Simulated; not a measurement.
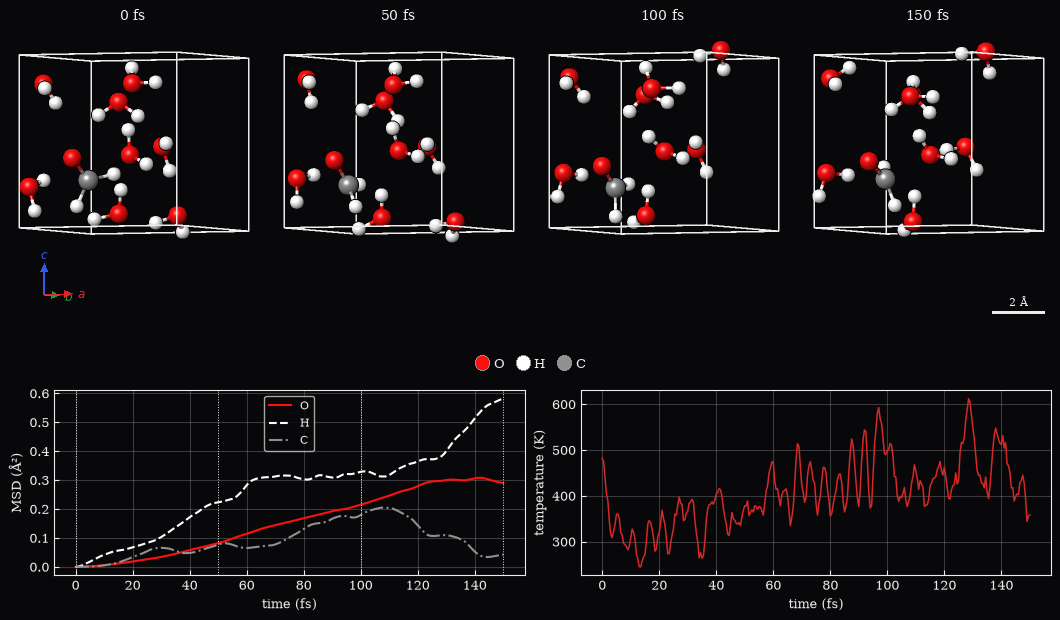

Molecular dynamics of a periodic cell with 8 H2O + 1 H2CO at 0.961 g/cm³, 150 fs long. Frames and the history of the run. Style: ball-and-stick. Shown: the simulation cell, from a free direction. Atoms that leave the cell re-enter on the other side.

Method: DFT PBE-D3(BJ), scalar-relativistic, plane waves, PAW. Set-up: plane-wave cutoff 420 eV; k-point mesh 1 × 1 × 1; Fermi-Dirac smearing 0.05 eV; low-accuracy preset; Langevin thermostat (NVT); set temperature 500 K; time step 0.5 fs; friction 0.02 per fs.

The input:
```yaml
accuracy: low
crystal:
  lattice:
    - [6.701759, 0.0, 0.0]
    - [0.0, 6.701759, 0.0]
    - [0.0, 0.0, 6.701759]
  atoms:
    - { symbol: O, position: [0.64684348, 0.77386947, 0.08537996] }
    - { symbol: H, position: [0.62675809, 0.88726628, -0.00621192] }
    - { symbol: H, position: [0.55437518, 0.6702773, 0.04008919] }
    - { symbol: O, position: [0.09154879, 0.12053243, 0.83230751] }
    - { symbol: H, position: [0.15994297, -0.00914709, 0.80001917] }
    - { symbol: H, position: [0.12918057, 0.20870339, 0.72366636] }
    - { symbol: O, position: [-0.02449312, 0.17593564, 0.23973629] }
    - { symbol: H, position: [0.00588089, 0.31240531, 0.28162557] }
    - { symbol: H, position: [0.01567282, 0.16596357, 0.09949734] }
    - { symbol: O, position: [0.27208823, 0.77166966, 0.74734531] }
    - { symbol: H, position: [0.39490833, 0.77221317, 0.66424227] }
    - { symbol: H, position: [0.18517865, 0.68369532, 0.66937552] }
    - { symbol: O, position: [0.45292436, 0.37811734, 0.08322978] }
    - { symbol: H, position: [0.48926435, 0.32810269, 0.21951423] }
    - { symbol: H, position: [0.32846934, 0.31053902, 0.0517729] }
    - { symbol: O, position: [0.65584236, 0.12012341, 0.82562678] }
    - { symbol: H, position: [0.6060505, 0.22420653, 0.91819738] }
    - { symbol: H, position: [0.8020743, 0.12504709, 0.82920673] }
    - { symbol: O, position: [0.59764744, 0.21615126, 0.41583289] }
    - { symbol: H, position: [0.72398482, 0.16809945, 0.35892997] }
    - { symbol: H, position: [0.60337698, 0.18078889, 0.55909322] }
    - { symbol: O, position: [0.5745335, 0.71669018, 0.48320411] }
    - { symbol: H, position: [0.60173634, 0.75918612, 0.3435091] }
    - { symbol: H, position: [0.65433208, 0.59466411, 0.49565402] }
    - { symbol: O, position: [0.07336773, 0.5615127, 0.41904336] }
    - { symbol: C, position: [0.11654925, 0.69040668, 0.29409618] }
    - { symbol: H, position: [0.04441926, 0.68970137, 0.14439275] }
    - { symbol: H, position: [0.22467241, 0.81108951, 0.33207583] }
basis:
  ecutwfc: 420.0
kpoints:
  mp_grid: { grid: [1, 1, 1] }
hamiltonian:
  xc: pbe
  dispersion: d3bj
scf:
  occupations: { method: fermi_dirac, width: 0.05 }
  lower_state_search: "off"
md:
  timestep: 0.5
  n_steps: 300
  ensemble: nvt_langevin
  temperature: 500.0
  initial_velocities: maxwell_boltzmann
  seed: 520851
  friction: 0.02
```

Run as
```bash
dft run input.yaml --threads 1 --pin off --max-ram 3072MiB --backend cpu --events-out ev --progress --plain --runs-dir out
```

Q: What happens in this trajectory?

A: The mean temperature in the second half is 450 K (standard deviation 59 K). The potential energy still changes at the end, so equilibrium isn't shown. The potential energy in the second half lies on average 48.4 meV per atom above the first frame. In the second half of the run the atoms are, in the root-mean-square, this far from where they began (common drift taken out): H 0.62 Å, O 0.50 Å, C 0.37 Å. The heavy atoms stay within a fraction of a molecule's size of their starting places; so short a run doesn't tell a liquid from a solid.

Limits of the set-up: the program's low-accuracy preset was used; the periodic images lie only 6.7 Å apart, so the values are limited by the cell's size.

The run took 6.3 min on 1 thread of Arm Neoverse V2 (shared host), peak memory 0.35 GiB.
